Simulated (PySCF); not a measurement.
## NMR shielding calculation of C$_{7}$H$_{10}$O

- system: C$_{7}$H$_{10}$O
- method: GIAO LC-wPBE/pcSseg-1 NMR shielding, non-relativistic, gas phase (PySCF 2.14.0)

The geometry comes from this level: GFN2-xTB. Figures and captions count atoms from 1; the log counts them from 0 in places.

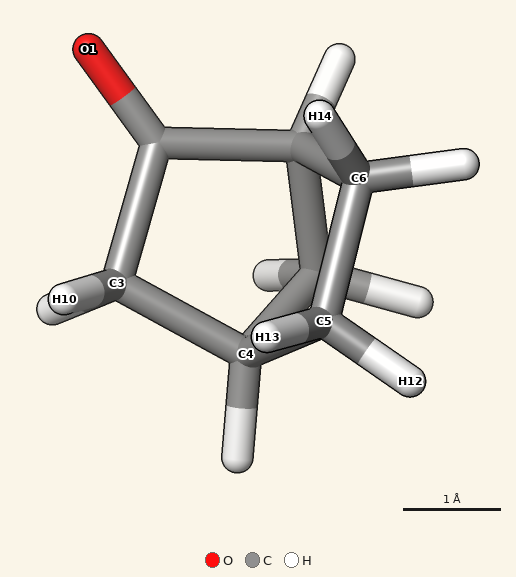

Figure 1. The structure (stick view, seen at a tilt; atoms are numbered from 1 in the order of the input).

**Summary**

| quantity | value |
| --- | --- |
| outcome | converged |
| total energy | −347.735173 hartree |
| HOMO | −9.59 eV |
| LUMO | 2.13 eV |
| dipole moment | 3.27 D |
| isotropic shielding, O | −299.8 ppm |
| isotropic shielding, C | −33.9 to 165.3 ppm |
| isotropic shielding, H | 29.4 to 30.4 ppm |
| hardware | 1 CPU thread, shared host |
| wall time | 49 s |
| peak memory | 0.89 GiB |

**Remarks**

Settings chosen away from the usual ones: LC-wPBE/pcSseg-1.

**The input**
```
{"job": {"kind": "nmr", "xc": "LC-wPBE", "basis": "pcSseg-1", "pop": false}, "charge": 0, "multiplicity": 1}
O     -0.878805     1.010343     2.389344
C     -0.669844     0.643355     1.265479
C     -1.437124    -0.410187     0.487163
C     -0.610820    -0.539301    -0.793271
C      0.731548    -1.185241    -0.425124
C      1.445954    -0.077096     0.374222
C      0.440428     1.092462     0.338335
C     -0.199938     0.914371    -1.037165
H     -2.444816    -0.041931     0.284536
H     -1.530213    -1.334314     1.057162
H     -1.132222    -1.036638    -1.609869
H      1.292257    -1.444389    -1.323520
H      0.594669    -2.094525     0.158896
H      1.670817    -0.376804     1.397250
H      2.379023     0.221262    -0.103342
H      0.870431     2.060356     0.582661
H      0.515329     1.024261    -1.850258
H     -1.045434     1.580333    -1.204156
```

The first line tells a small driver script what to run in PySCF; the rest is the geometry in Å.

Launch command:
```bash
OMP_NUM_THREADS=1 python <driver script> task.json out
```

**Output**
```
coarse grid: 14888 points
cycle   1  E = -347.5105041999  dE =  2.033e+00  |g| = 8.484e-01  |ddm| = 3.749e+00
cycle   2  E = -347.4046719550  dE =  1.058e-01  |g| = 1.231e+00  |ddm| = 1.680e+00
cycle   3  E = -347.6617750530  dE = -2.571e-01  |g| = 5.730e-02  |ddm| = 1.030e+00
cycle   4  E = -347.6627488044  dE = -9.738e-04  |g| = 3.477e-02  |ddm| = 9.696e-02
cycle   5  E = -347.6630603604  dE = -3.116e-04  |g| = 7.632e-03  |ddm| = 4.189e-02
cycle   6  E = -347.6630840043  dE = -2.364e-05  |g| = 2.214e-03  |ddm| = 1.587e-02
cycle   7  E = -347.6630865775  dE = -2.573e-06  |g| = 9.655e-04  |ddm| = 7.038e-03
final grid: 143384 points
cycle   8  E = -347.7351647250  dE = -6.640e-05  |g| = 6.152e-03  |ddm| = 4.350e-02
cycle   9  E = -347.7351631316  dE =  1.593e-06  |g| = 7.228e-03  |ddm| = 1.059e-02
cycle  10  E = -347.7351729087  dE = -9.777e-06  |g| = 8.909e-04  |ddm| = 5.438e-03
cycle  11  E = -347.7351730536  dE = -1.448e-07  |g| = 3.290e-04  |ddm| = 7.174e-04
cycle  12  E = -347.7351730772  dE = -2.364e-08  |g| = 4.149e-05  |ddm| = 4.306e-04
cycle  13  E = -347.7351730821  dE = -4.883e-09  |g| = 1.862e-05  |ddm| = 1.183e-04
cycle  14  E = -347.7351730822  dE = -1.347e-10  |g| = 4.928e-06  |ddm| = 4.925e-05
```

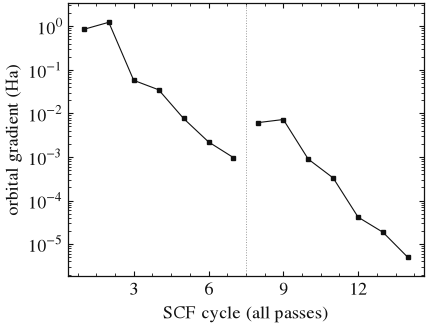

Figure 2. Convergence of the self-consistent field: orbital gradient against the SCF cycle. The dotted line marks the change from a coarse to the final integration grid. The first 7 cycles use a coarse grid, the final grid takes over at cycle 8, and the field converges after 14 cycles in all.

```
converged SCF energy = -347.7351730822

GIAO shielding tensors (ppm)
atom      isotropic    diamagn.    paramagn.     s11        s22        s33       span
  0 O     -299.793     397.125    -696.918   -887.065   -388.405    376.093   1263.159
  1 C      -33.897     248.964    -282.861   -120.096    -66.405     84.809    204.905
  2 C      144.141     251.372    -107.231    129.816    144.639    157.967     28.151
  3 C      155.048     246.840     -91.792    142.973    150.876    171.297     28.324
  4 C      161.905     246.107     -84.202    149.695    155.549    180.469     30.774
  5 C      165.279     247.206     -81.927    146.302    167.355    182.179     35.877
  6 C      139.450     250.237    -110.786    125.448    141.803    151.100     25.653
  7 C      153.444     247.972     -94.528    143.100    152.463    164.768     21.667
  8 H       29.743      29.609       0.134     25.487     27.001     36.740     11.253
  9 H       30.004      29.885       0.119     25.938     28.215     35.859      9.921
 10 H       29.443      31.160      -1.718     25.313     25.961     37.053     11.740
 11 H       29.980      29.977       0.003     25.169     27.132     37.640     12.471
 12 H       30.391      29.818       0.574     26.040     27.366     37.768     11.729
 13 H       30.338      29.746       0.592     25.800     27.214     37.999     12.199
 14 H       29.982      30.064      -0.083     24.960     27.393     37.592     12.632
 15 H       29.497      31.755      -2.258     26.000     26.658     35.832      9.832
 16 H       30.393      31.228      -0.835     26.356     27.250     37.572     11.215
 17 H       30.290      31.121      -0.832     26.195     26.882     37.793     11.598
```

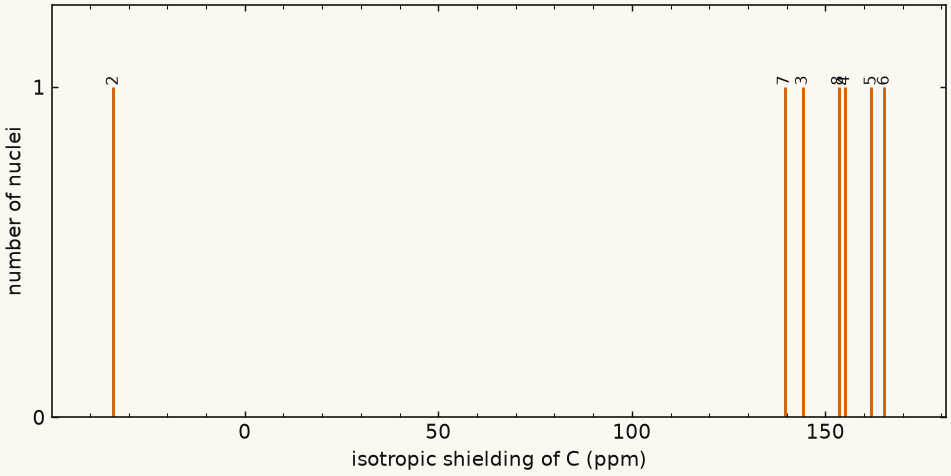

Figure 3. Isotropic shieldings of the carbon nuclei in this fixed geometry, labelled by atom number; shielding grows to the right, so chemical shift grows to the left. The least shielded is C2 (−33.9 ppm), the most shielded C6 (165.3 ppm).

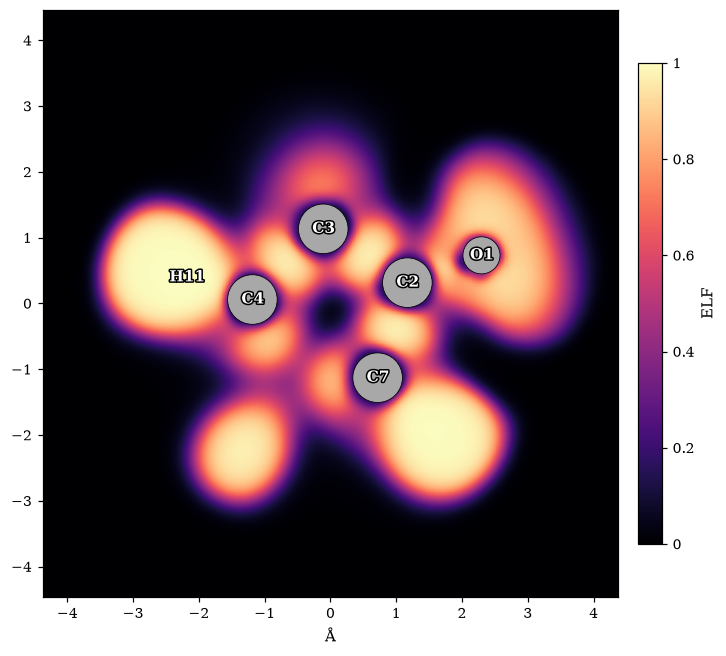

Figure 4. ELF on the plane of atoms O1, C2 and C3. Grey discs, where drawn, cover atomic cores. Atoms in the plane: O, C and H. C–O (1.20 Å): the ELF peaks at about 0.90 between the atoms; a multiple bond by its length, whose ELF region spreads away from the axis. C–C (1.51 Å): the ELF peaks at about 0.95 between the atoms, which marks a covalent bond. C–H (1.09 Å): the ELF climbs to about 1 towards the hydrogen, as it does in any bond to H; a covalent bond by its length.

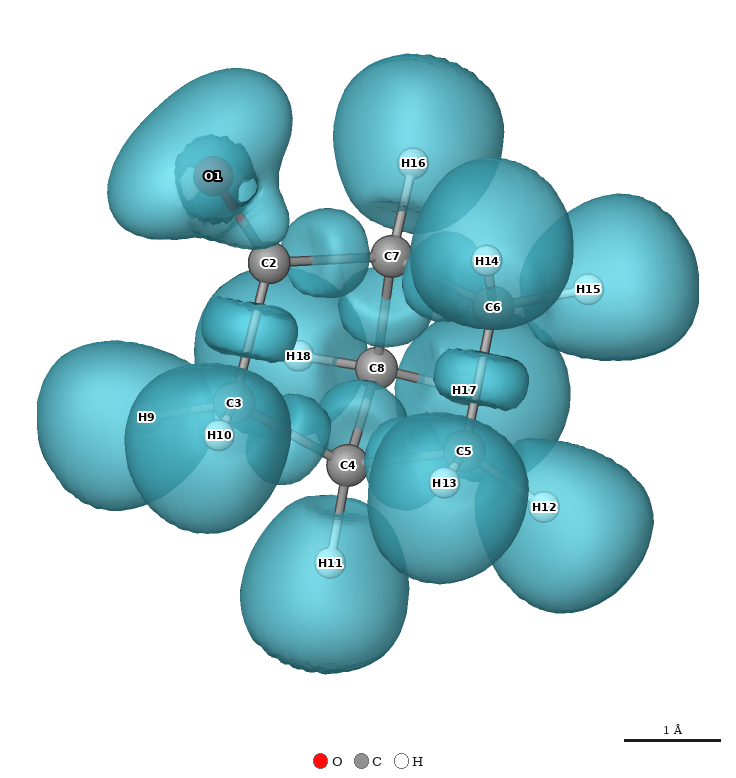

Figure 5. Isosurface of the electron localisation function at 0.75 (cyan), seen face on. Only the valence region is drawn (cores and ρ < 0.01 e/Å³ removed). Values along the shortest contacts: C–O (1.20 Å): the ELF peaks at about 0.90 between the atoms; a double or triple bond. C–C (1.51 Å): the ELF peaks at about 0.95 between the atoms, as expected for localised, shared-pair bonding.

Hardware: one thread of Intel Xeon Platinum 8488C. The machine was shared with other jobs.
